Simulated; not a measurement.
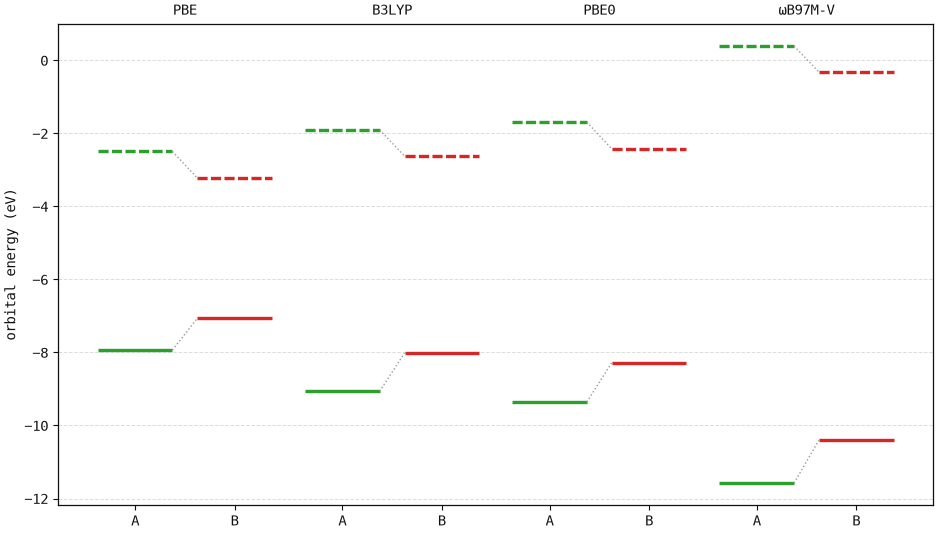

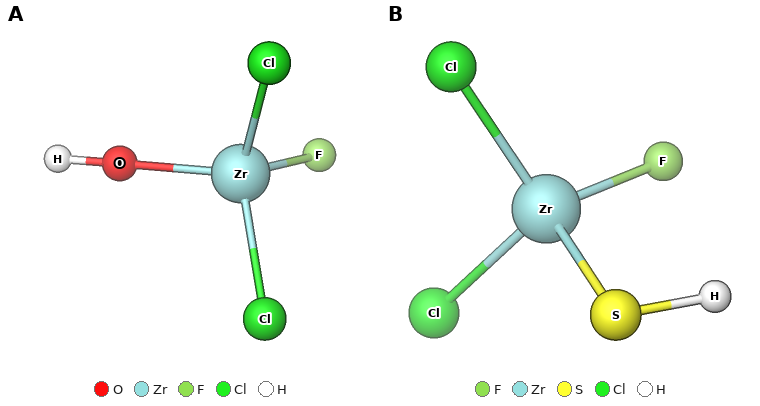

One change: A, ZrHOCl₂F (SMILES [OH][Zr]([F])([Cl])[Cl]), becomes B, ZrHSCl₂F (SMILES [F][Zr]([SH])([Cl])[Cl]). OH on Zr is replaced by SH. HOMO (solid) and LUMO (dashed) computed in def2-TZVPP at PBE0-D4/def2-TZVP geometries, both minima by their frequencies, gas phase. Empty levels above zero depend strongly on the basis.

> What does the change do to HOMO and LUMO?

PBE: the HOMO rises by 0.87 eV, the LUMO falls by 0.73 eV, and the separation goes from 5.44 to 3.84 eV. B3LYP: the HOMO rises by 1.05 eV, the LUMO falls by 0.72 eV, and the separation goes from 7.16 to 5.40 eV. PBE0: the HOMO rises by 1.07 eV, the LUMO falls by 0.73 eV, and the separation goes from 7.66 to 5.86 eV. ωB97M-V: the HOMO rises by 1.18 eV, the LUMO falls by 0.71 eV, and the separation goes from 11.97 to 10.08 eV.

> Do the functionals agree on the effect?

They agree on the direction for both levels; the HOMO shift lies between 0.87 and 1.18 eV and the LUMO shift between −0.73 and −0.71 eV, while the separations themselves differ by up to 6.5 eV between functionals.

Note: core potentials past krypton.
